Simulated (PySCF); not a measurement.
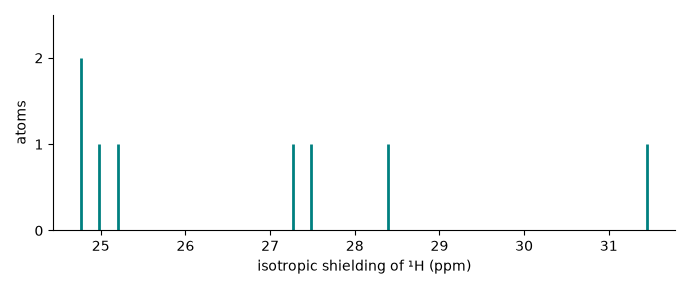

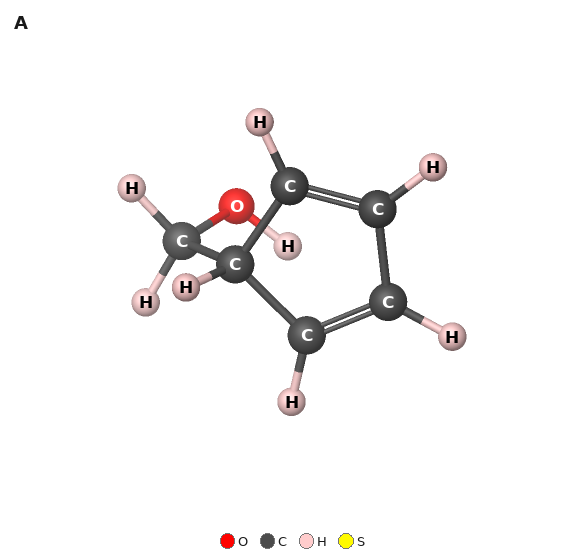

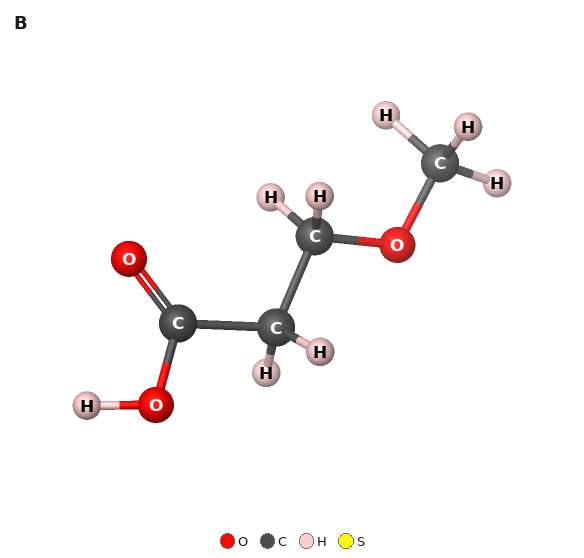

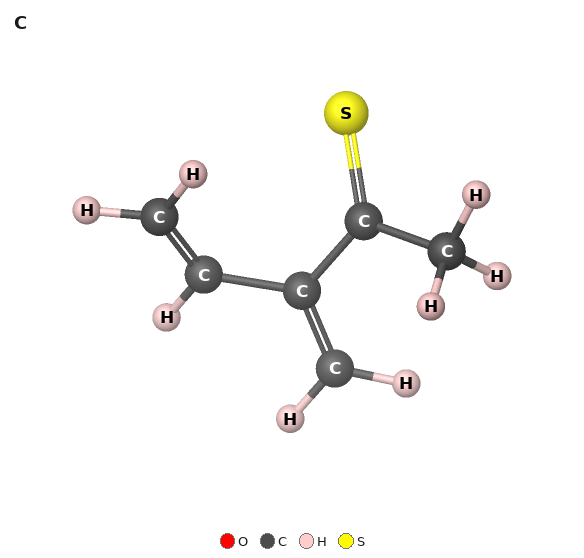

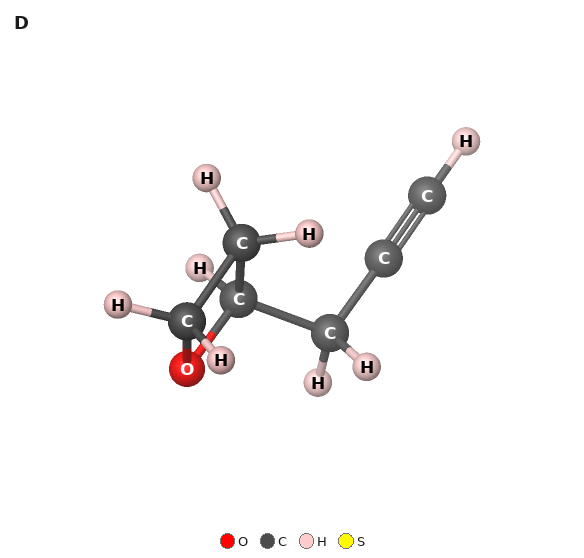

The sticks are computed shieldings of one of the molecules, for one fixed geometry (GFN2-xTB) with near-equal lines merged to their mean. Low shielding means a high chemical shift. Method: GIAO PBE0/pcSseg-1 NMR shielding, non-relativistic, gas phase (PySCF 2.14.0).

**Match the spectrum to a structure.**

A, `OCC1C=CC=C1`. Its 8 H atoms give lines at 24.77 (2 atoms), 24.98, 25.20, 27.27, 27.48, 28.40, 31.45 ppm.

Time and hardware: 4 timed runs behind this (PBE0/pcSseg-1 NMR shielding; inputs of 15 atoms) took 16 to 20 s of wall time each, on one thread (processor not recorded).
